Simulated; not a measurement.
# Calculations on Si$_{3}$N$_{2}$H$_{9}$ and related structures

Part 1: Relaxation

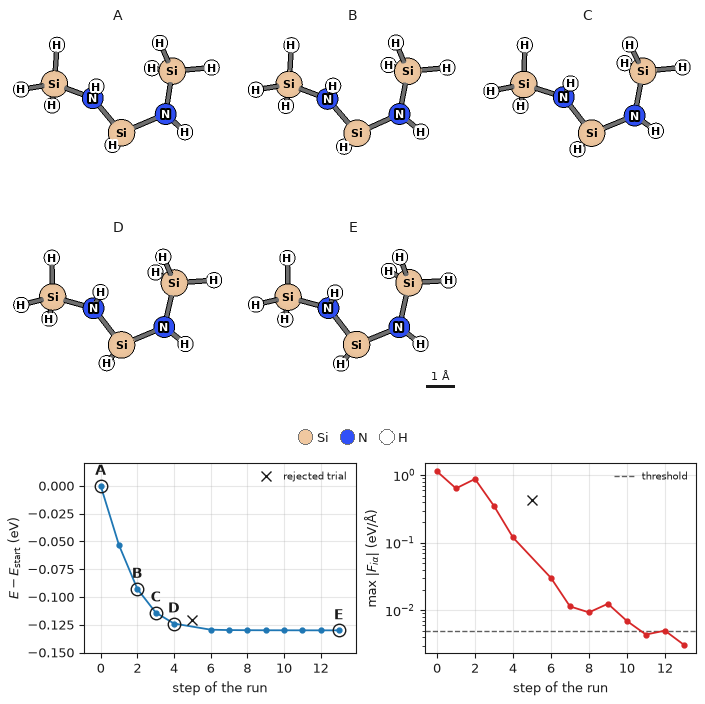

Frames of a relaxation of Si$_{3}$N$_{2}$H$_{9}$ (multiplicity 2), marked on the history of the run. Style: ball-and-stick. Shown face on.

Method: UKS PBE0-D4/def2-TZVP.

Input file:
```yaml
crystal:
  periodic: [false, false, false]
  atoms:
    - {symbol: Si, position_ang: [0.188564, -0.868442, 1.315469]}
    - {symbol: N, position_ang: [1.619705, -0.192030, 0.514023]}
    - {symbol: Si, position_ang: [1.653320, -0.214423, -1.256913]}
    - {symbol: N, position_ang: [-1.159887, -0.276428, 0.446190]}
    - {symbol: Si, position_ang: [-2.506204, -1.159738, -0.201872]}
    - {symbol: H, position_ang: [0.173135, -2.358615, 1.199942]}
    - {symbol: H, position_ang: [2.488987, -0.514272, 0.928734]}
    - {symbol: H, position_ang: [0.855988, 0.923203, -1.763792]}
    - {symbol: H, position_ang: [1.103628, -1.490329, -1.782407]}
    - {symbol: H, position_ang: [3.074710, -0.077315, -1.661765]}
    - {symbol: H, position_ang: [-1.254650, 0.736856, 0.412182]}
    - {symbol: H, position_ang: [-2.233593, -2.600711, 0.022270]}
    - {symbol: H, position_ang: [-2.649222, -0.899362, -1.658853]}
    - {symbol: H, position_ang: [-3.778902, -0.779501, 0.464374]}
basis:
  gaussian: {orbitals: def2-TZVP}
magnetization: {spin_polarized: true, initial_magnetization: 1}
hamiltonian: {xc: pbe0, dispersion: d4}
relax: {f_tol: 0.005, max_steps: 200}
```

Run as
```bash
dft run in.yaml --threads 4 --pin off --events-out ev --progress --plain --max-ram 66560MiB --backend cuda --devices 0, --max-vram 37GiB
```

> What happens along the run?

The energy falls by 0.130 eV in 12 accepted moves (13 points after the start). Largest force component: 1.1 eV/Å at the start, 0.0031 eV/Å at the end. The line search rejected the trial step at point 5 of the run, counted from 0. The atom that moves furthest after the best rigid fit is H6 (0.40 Å). By element the largest moves are H 0.40 Å, N 0.31 Å, Si 0.07 Å. Among the contacts that change: N2–Si3 1.771 → 1.733 Å, Si1–N4 1.710 → 1.727 Å, N2–H7 1.016 → 1.009 Å, N4–Si5 1.736 → 1.732 Å. Bond angles that change, for instance: Si1–N2–Si3 117.5° → 125.4°, Si1–N2–H7 112.6° → 117.9°, Si3–N2–H7 112.8° → 116.6°. From step 0 to 2: H6 moves most (0.15 Å), energy −0.093 eV. From step 2 to 3: N2 moves most (0.17 Å), energy −0.021 eV. From step 3 to 4: H11 moves most (0.18 Å), energy −0.010 eV. From step 4 to 13: H9 moves most (0.09 Å), energy −0.006 eV.

Part 2: Relaxation

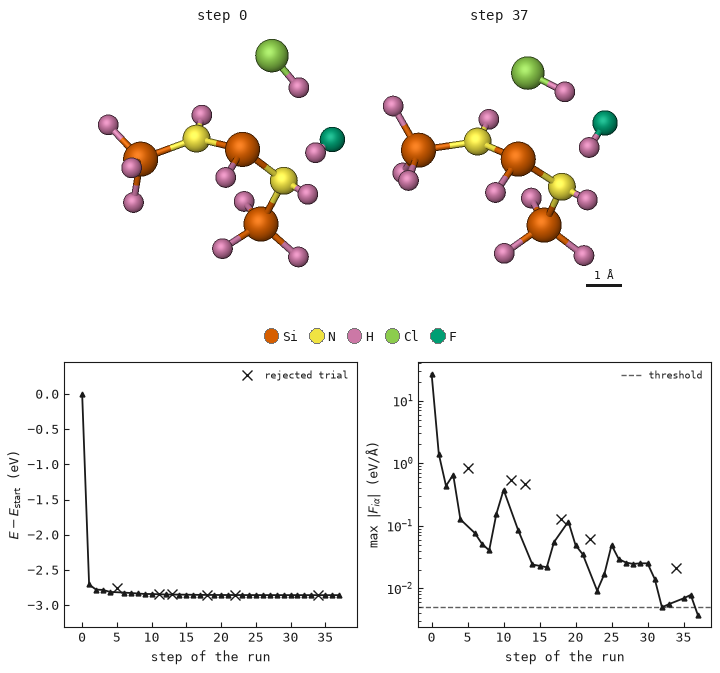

First and last geometry of a relaxation of Si3N2H11ClF (multiplicity 2) (started from a transition state, displaced along its imaginary mode), with the history of the run. Style: ball-and-stick. Shown at a tilt.

All numbers below come from UKS PBE0-D4/def2-TZVP. Set-up: force threshold 0.005 eV/Å; at most 200 steps.

What do the curves and the structures tell?

Answer. It converged. The energy falls by 2.859 eV in 31 accepted moves (37 points after the start). The largest force component goes from 27 to 0.0037 eV/Å. The line search rejected the trial steps at points 5, 11, 13, 18, 22, 34 of the run, counted from 0. The forces were under the threshold at step 32 (counted from 0), but the run went on from there. The atom that moves furthest after the best rigid fit is the Cl atom (1.46 Å). By element the largest moves are Cl 1.46 Å, H 1.01 Å, F 0.57 Å, Si 0.39 Å, N 0.29 Å. Among the contacts that change: F–H 0.724 → 0.985 Å, Cl–H 1.234 → 1.309 Å, H–N 1.543 → 1.581 Å, H–Si 1.464 → 1.486 Å. Bond angles that change, for instance: Si–N–H 109.6° → 112.6°, Si–N–Si 114.9° → 117.5°, N–Si–H 109.2° → 111.5°. Among other motions, groups turn about N–Si by about 30°. The run took about 110 s of wall time on a shared GPU.

```tsv
step	E − E(0), eV	largest force component, eV/Å	note
0	0.0000	26.9663	
1	-2.7074	1.4042	
2	-2.7802	0.4351	
3	-2.7843	0.6548	
4	-2.8124	0.1265	
5	-2.7585	0.8350	rejected
6	-2.8224	0.0767	
7	-2.8283	0.0514	
8	-2.8352	0.0405	
9	-2.8421	0.1553	
10	-2.8425	0.3763	
11	-2.8400	0.5427	rejected
13	-2.8450	0.4623	rejected
14	-2.8511	0.0241	
16	-2.8538	0.0217	
17	-2.8552	0.0547	
19	-2.8561	0.1169	
20	-2.8567	0.0490	
21	-2.8570	0.0350	
23	-2.8573	0.0092	
24	-2.8576	0.0169	
26	-2.8580	0.0293	
27	-2.8580	0.0259	
28	-2.8581	0.0246	
30	-2.8583	0.0251	
31	-2.8584	0.0141	
33	-2.8585	0.0056	
34	-2.8585	0.0212	rejected
36	-2.8586	0.0079	
37	-2.8586	0.0037
```

Part 3: Reaction

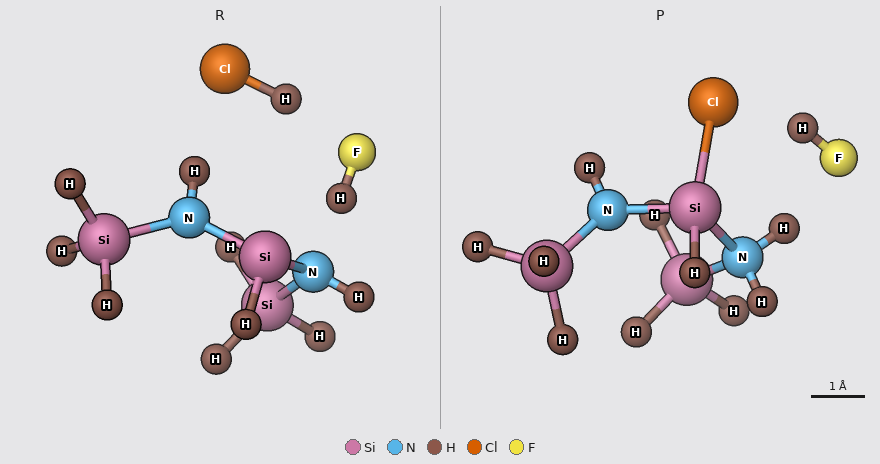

Reactant (R) and product (P) of one elementary step of Si$_{3}$N$_{2}$H$_{11}$ClF (multiplicity 2). Style: ball-and-stick. Shown at a tilt.

Stationary points at PBE0-D4/def2-TZVP, single-point energies with CCSD(T)/CBS, SPW92 (LDA), r2SCAN0-D4, B2PLYP (def2-TZVPP where no basis is named). The energies are electronic, without zero-point or thermal terms, and both ends are the minima reached downhill from the saddle, with any fragments still in contact. CCSD(T)/CBS stands for a frozen-core estimate: MP2 correlation extrapolated from def2-TZVPP and def2-QZVPP, CCSD(T) minus MP2 from the smaller set.

Predict the saddle point between them and the barrier.

Answer. Counted by bonded pieces, R holds HCl + HF + Si₃H₉N₂ and P holds HF + Si₃H₁₀N₂Cl. From R over the saddle to P, bonds form: Cl–Si (4.36 → 3.25 → 2.39 Å), H–N (1.58 → 1.24 → 1.03 Å), F–H (1.70 → 1.29 → 0.96 Å). Bonds break: Cl–H (1.31 → 1.43 → 1.95 Å), F–H (0.98 → 1.18 → 1.81 Å). The saddle has one imaginary mode, 713i cm⁻¹. With CCSD(T)/CBS the barrier is 31.9 kJ/mol from R and 63.0 kJ/mol from P, and P lies 31.1 kJ/mol below R.

```tsv
level	barrier from R (kJ/mol)	barrier from P (kJ/mol)	P less R (kJ/mol)
CCSD(T)/CBS	31.9	63.0	−31.1
SPW92 (LDA)	−11.7	35.6	−47.4
r2SCAN0-D4	20.7	55.7	−35.0
B2PLYP	30.0	52.1	−22.1
```

Against CCSD(T)/CBS, B2PLYP comes closest on the barrier from R (−1.9 kJ/mol) and SPW92 (LDA) misses most (−43.6 kJ/mol).

The saddle point in the same view, with dashed sticks for the bonds that form or break:

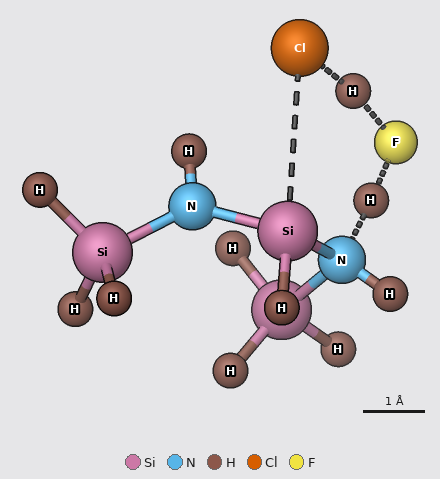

Hardware used for the timed run behind this: one NVIDIA H100 GPU, with 4 threads of AMD EPYC 7R13. The host and GPU were shared with other jobs. The program was a development build.
